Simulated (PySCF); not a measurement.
System: C6H13BOSi (SMILES CC(C)CC1=CBO[SiH2]1).

Input

```
{"job": {"kind": "nmr", "xc": "PBE0", "basis": "pcSseg-1"}, "charge": 0, "multiplicity": 1}
C     -2.751624    -0.580074     0.505430
C     -1.423802     0.058190     0.105331
C     -1.297620     0.117867    -1.414142
C     -0.250429    -0.723477     0.721427
C      1.064312    -0.056988     0.452512
C      1.459592     1.099638     1.019375
B      2.864045     1.558604     0.514500
O      3.387411     0.688182    -0.382385
Si     2.445139    -0.625209    -0.717692
H     -2.808451    -1.601542     0.134490
H     -2.861152    -0.601122     1.587671
H     -3.584106    -0.017263     0.088692
H     -1.394833     1.081028     0.496486
H     -1.294047    -0.886091    -1.834515
H     -0.374354     0.616278    -1.700717
H     -2.133733     0.667559    -1.841863
H     -0.409666    -0.784666     1.802234
H     -0.250540    -1.739185     0.320216
H      0.834346     1.614863     1.739322
H      3.466565     2.517876     0.811625
H      3.172336    -1.806925    -0.268286
H      2.130202    -0.578157    -2.140561
```

Run with:

```sh
OMP_NUM_THREADS=1 python probes_run.py task.json out
```

Geometry: GFN2-xTB.

Theory: PBE0/pcSseg-1, SCF density, gas phase, non-relativistic (PySCF).

**Predict the electron density and electron localisation function between the atoms.**

C–C (1.35 Å): ρ is about 2.2 e/Å³ halfway; the ELF peaks at about 0.90 between the atoms (localised, covalent bonding).
B–O (1.35 Å): ρ is about 2.1 e/Å³ halfway; the ELF peaks at about 0.90 between the atoms; a short, strongly polar bond.
C–B (1.56 Å): ρ at the midpoint is about 1.4 e/Å³; the ELF peaks at about 1 between the atoms: localised, covalent bonding.
Si–O (1.65 Å): the density is about 1.1 e/Å³ at the midpoint; the ELF peaks at about 0.85 between the atoms; a shared but strongly polarised pair.

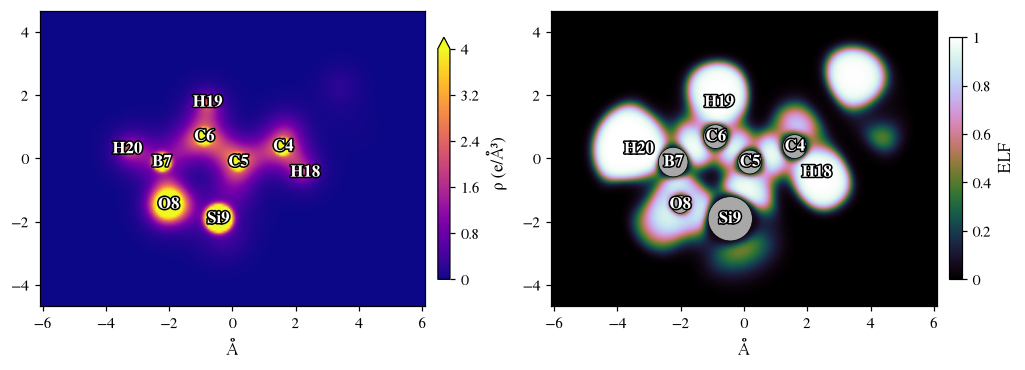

Computed electron density and electron localisation function on the plane of atoms C6, B7 and H20, in this order. Grey discs cover the atomic cores in the ELF map. 

Timing: the PBE0/pcSseg-1 NMR shielding run behind this (22 atoms in its input) took 56 s on one thread of Arm Neoverse V1, with a peak memory of 1 GiB. The host was shared, so the time is rough.
